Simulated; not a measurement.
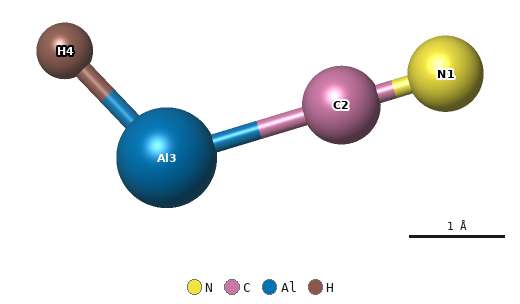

The structure as given in the input (ball-and-stick view, seen on its broad side; atoms are numbered from 1 in the order of the input). Sticks mark near contacts. Bond lengths as drawn: Al–C 1.94 Å, Al–H 1.57 Å and C–N 1.15 Å.

# Geometry relaxation, with input and output: CHAlN

CHAlN, multiplicity 2, computed with PBE0/def2-SVP, UKS.

Figures and captions count atoms from 1; the log counts them from 0 in places.

Input file
```yaml
crystal:
  periodic: [false, false, false]
  atoms:
    - {symbol: N, position_ang: [1.382300, -1.346000, 1.394200]}
    - {symbol: C, position_ang: [0.714200, -0.698000, 0.711800]}
    - {symbol: Al, position_ang: [-0.407200, 0.390000, -0.434600]}
    - {symbol: H, position_ang: [-0.009700, 1.903200, -0.592600]}
basis:
  gaussian: {orbitals: def2-SVP}
hamiltonian: {xc: pbe0}
magnetization: {spin_polarized: true, initial_magnetization: 1}
relax: {}
```

Hardware: 1 thread of Arm Neoverse V2, 24 GiB of memory available, shared host.

Command:
```bash
dft run run.yaml --threads 1 --pin off --max-ram 3480MiB --events-out events.jsonl --progress --plain --runs-dir runs
```

The program's output
```
The last accepted step is kept in runs//last_step.txt (removed where the run ends without a failure and the disk answers)
Functional definition: PBE0
  name "PBE0"
  parameter a = 0.25
  parameter kappa = 0.804
  parameter beta = 0.06672455060314922
  exchange = (1 - a)*pbe_x(kappa = kappa, mu = beta*pi^2/3) + a*exact_x
  correlation = pbe_c(beta = beta)
549 factors; integrals over basis functions are off by at most 1.7e-4 eV
mean field evaluation 1: about -9122.4947 eV, gradient 2.9e1 eV
mean field evaluation 2: about -9078.6016 eV, gradient 8.2e1 eV
mean field evaluation 4: about -9127.5466 eV, gradient 9.9e0 eV
mean field evaluation 8: about -9128.0108 eV, gradient 6.2e-2 eV
mean field evaluation 16: about -9128.0109 eV, gradient 1.1e-4 eV
mean field -9128.01092633 eV, -335.4482143546 hartree, gradient 3.1e-5 eV, S^2 0.751496; 0 other end points of the search recorded, 0 dependent functions left out
the calculation of the forces begins
reference -9128.01095026 eV, -335.4482152340 hartree; 14, 13 occupied and 37, 38 virtual orbitals, 549 factors
relax step   1: F+E_penalty+E_count = -9128.01092633 eV  Δ(F+E_penalty+E_count) = +0.000e0 eV  max|allowed force component| = 7.352e-1 eV/Å  Δτ_max = 0.0000 Å  (31 SCF iters, accepted)
these checks for a lower state are left out or cut short: starts, cluster_reference, orbital_swaps, neighbouring_geometries, increment
549 factors; integrals over basis functions are off by at most 1.8e-4 eV
mean field -9128.02318115 eV, -335.4486647108 hartree, gradient 1.5e-5 eV, S^2 0.751630; 0 other end points of the search recorded, 0 dependent functions left out
the calculation of the forces begins
reference -9128.02320498 eV, -335.4486655867 hartree; 14, 13 occupied and 37, 38 virtual orbitals, 549 factors
relax step   2: F+E_penalty+E_count = -9128.02318115 eV  Δ(F+E_penalty+E_count) = -1.225e-2 eV  max|allowed force component| = 1.742e-1 eV/Å  Δτ_max = 0.0203 Å  (34 SCF iters, accepted)
these checks for a lower state are left out or cut short: starts, cluster_reference, orbital_swaps, neighbouring_geometries, increment
549 factors; integrals over basis functions are off by at most 1.8e-4 eV
mean field evaluation 32: about -9128.0244 eV, gradient 1.6e-5 eV
mean field -9128.02440335 eV, -335.4487096259 hartree, gradient 1.6e-5 eV, S^2 0.751663; 0 other end points of the search recorded, 0 dependent functions left out
the calculation of the forces begins
reference -9128.02442716 eV, -335.4487105010 hartree; 14, 13 occupied and 37, 38 virtual orbitals, 549 factors
relax step   3: F+E_penalty+E_count = -9128.02440335 eV  Δ(F+E_penalty+E_count) = -1.222e-3 eV  max|allowed force component| = 7.069e-2 eV/Å  Δτ_max = 0.0069 Å  (35 SCF iters, accepted)
these checks for a lower state are left out or cut short: starts, cluster_reference, orbital_swaps, neighbouring_geometries, increment
549 factors; integrals over basis functions are off by at most 1.8e-4 eV
mean field -9128.02511568 eV, -335.4487358036 hartree, gradient 1.6e-5 eV, S^2 0.751685; 0 other end points of the search recorded, 0 dependent functions left out
the calculation of the forces begins
reference -9128.02513947 eV, -335.4487366780 hartree; 14, 13 occupied and 37, 38 virtual orbitals, 549 factors
relax step   4: F+E_penalty+E_count = -9128.02511568 eV  Δ(F+E_penalty+E_count) = -7.123e-4 eV  max|allowed force component| = 3.437e-2 eV/Å  Δτ_max = 0.0094 Å  (33 SCF iters, accepted)
these checks for a lower state are left out or cut short: starts, cluster_reference, orbital_swaps, neighbouring_geometries, increment
549 factors; integrals over basis functions are off by at most 1.8e-4 eV
mean field -9128.02560876 eV, -335.4487539238 hartree, gradient 1.9e-5 eV, S^2 0.751689; 0 other end points of the search recorded, 0 dependent functions left out
the calculation of the forces begins
reference -9128.02563256 eV, -335.4487547984 hartree; 14, 13 occupied and 37, 38 virtual orbitals, 549 factors
relax step   5: F+E_penalty+E_count = -9128.02560876 eV  Δ(F+E_penalty+E_count) = -4.931e-4 eV  max|allowed force component| = 2.045e-2 eV/Å  Δτ_max = 0.0124 Å  (34 SCF iters, accepted)
these checks for a lower state are left out or cut short: starts, cluster_reference, orbital_swaps, neighbouring_geometries, increment
549 factors; integrals over basis functions are off by at most 1.8e-4 eV
mean field -9128.02567260 eV, -335.4487562700 hartree, gradient 8.5e-6 eV, S^2 0.751704; 0 other end points of the search recorded, 0 dependent functions left out
the calculation of the forces begins
reference -9128.02569639 eV, -335.4487571445 hartree; 14, 13 occupied and 37, 38 virtual orbitals, 549 factors
relax step   6: F+E_penalty+E_count = -9128.02567260 eV  Δ(F+E_penalty+E_count) = -6.385e-5 eV  max|allowed force component| = 1.370e-3 eV/Å  Δτ_max = 0.0048 Å  (30 SCF iters, accepted)
549 factors; integrals over basis functions are off by at most 1.8e-4 eV
mean field evaluation 64: about -9128.0256 eV, gradient 2.6e-2 eV
```

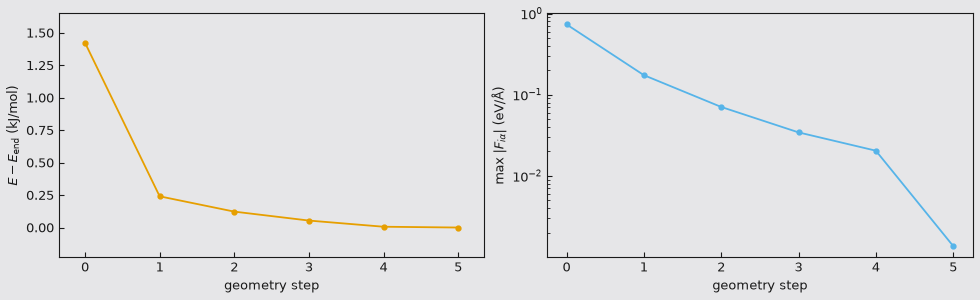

Progress of the relaxation, step by step (the first geometry is step 0 here and step 1 in the log).

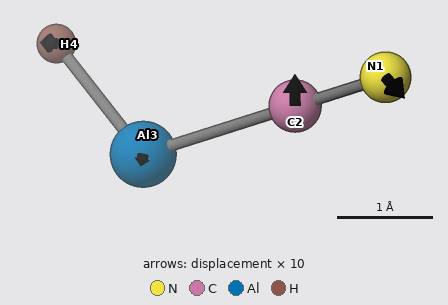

The starting structure with the displacements as black arrows, magnified 10 times (ball-and-stick view, seen at a tilt). The two geometries are laid on each other by the best rigid fit. Over 5 geometry steps the energy falls by 1.42 kJ/mol. Largest force component: 0.74 eV/Å at the start, 0.0014 eV/Å at the end. The atom that moves furthest after the best rigid fit is C2 (0.034 Å). Largest moves by element: C 0.034 Å, N 0.033 Å, H 0.021 Å, Al 0.013 Å. Among the contacts that change: Al3–H4 1.572 → 1.595 Å, C2–Al3 1.938 → 1.954 Å, N1–C2 1.154 → 1.164 Å. Among the angles that change: N1–C2–Al3 180.0° → 175.7°. (Atoms are counted from 1 in the order of the input.)

```
mean field -9128.02567260 eV, -335.4487562700 hartree, gradient 8.5e-6 eV, S^2 0.751704; 1 other end points of the search recorded, 0 dependent functions left out
the calculation of the forces begins
reference -9128.02569639 eV, -335.4487571445 hartree; 14, 13 occupied and 37, 38 virtual orbitals, 549 factors
Total energy: -9128.02569639 eV, -335.4487571445 hartree
Atom 0 at     1.375733    -1.377899     1.398992 Å, force     0.001197    -0.000593     0.001083 eV/Å
Atom 1 at     0.738442    -0.677007     0.723148 Å, force    -0.000958    -0.001239    -0.000380 eV/Å
Atom 2 at    -0.417564     0.384554    -0.440528 Å, force     0.000555     0.001370     0.000015 eV/Å
Atom 3 at    -0.017011     1.919552    -0.602812 Å, force    -0.000794     0.000463    -0.000719 eV/Å
Dipole moment:    -0.467509     0.336239    -0.442936 e Å
```

Trajectory as extended XYZ (Å, eV, eV/Å), 6 frames, from step=1 to step=6
```
4
Properties=species:S:1:pos:R:3:forces:R:3 step=1 energy=-9128.01093
N     1.3823   -1.3460    1.3942    0.6518  -0.7352   0.6966
C     0.7142   -0.6980    0.7118   -0.4654   0.6653  -0.5393
Al   -0.4072    0.3900   -0.4346   -0.2953  -0.2047  -0.1557
H    -0.0097    1.9032   -0.5926    0.1089   0.2745  -0.0016
4
Properties=species:S:1:pos:R:3:forces:R:3 step=2 energy=-9128.02318
N     1.3881   -1.3494    1.3995   -0.0932   0.0166  -0.0730
C     0.7157   -0.6932    0.7115    0.1742  -0.0508   0.1424
Al   -0.4234    0.3828   -0.4444   -0.0957  -0.0229  -0.0633
H    -0.0008    1.9090   -0.5878    0.0147   0.0571  -0.0062
4
Properties=species:S:1:pos:R:3:forces:R:3 step=3 energy=-9128.02440
N     1.3873   -1.3560    1.4009   -0.0537  -0.0051  -0.0376
C     0.7211   -0.6921    0.7151    0.0707   0.0185   0.0460
Al   -0.4254    0.3829   -0.4459   -0.0120  -0.0078  -0.0064
H    -0.0034    1.9144   -0.5913   -0.0050  -0.0056  -0.0020
4
Properties=species:S:1:pos:R:3:forces:R:3 step=4 energy=-9128.02512
N     1.3838   -1.3647    1.4009   -0.0277  -0.0069  -0.0181
C     0.7281   -0.6871    0.7187    0.0135   0.0344  -0.0006
Al   -0.4242    0.3836   -0.4452    0.0240  -0.0083   0.0202
H    -0.0080    1.9174   -0.5956   -0.0097  -0.0191  -0.0014
4
Properties=species:S:1:pos:R:3:forces:R:3 step=5 energy=-9128.02561
N     1.3779   -1.3756    1.3999   -0.0055  -0.0073  -0.0017
C     0.7357   -0.6808    0.7223    0.0057   0.0204  -0.0020
Al   -0.4175    0.3856   -0.4408   -0.0064  -0.0194   0.0011
H    -0.0166    1.9200   -0.6026    0.0062   0.0063   0.0027
4
Properties=species:S:1:pos:R:3:forces:R:3 step=6 energy=-9128.02567
N     1.3757   -1.3779    1.3990    0.0012  -0.0006   0.0011
C     0.7384   -0.6770    0.7231   -0.0010  -0.0012  -0.0004
Al   -0.4176    0.3846   -0.4405    0.0006   0.0014   0.0000
H    -0.0170    1.9196   -0.6028   -0.0008   0.0005  -0.0007
```

Results in brief

- outcome: converged
- total energy: −335.448757 hartree
- basis functions: 51
- largest force: 0.002 eV/Å
- ⟨S²⟩: 0.752
- SCF solution under orbital rotations: stable
- dipole moment: 3.49 D
- wall time: 11 s
- peak memory: 0.13 GiB
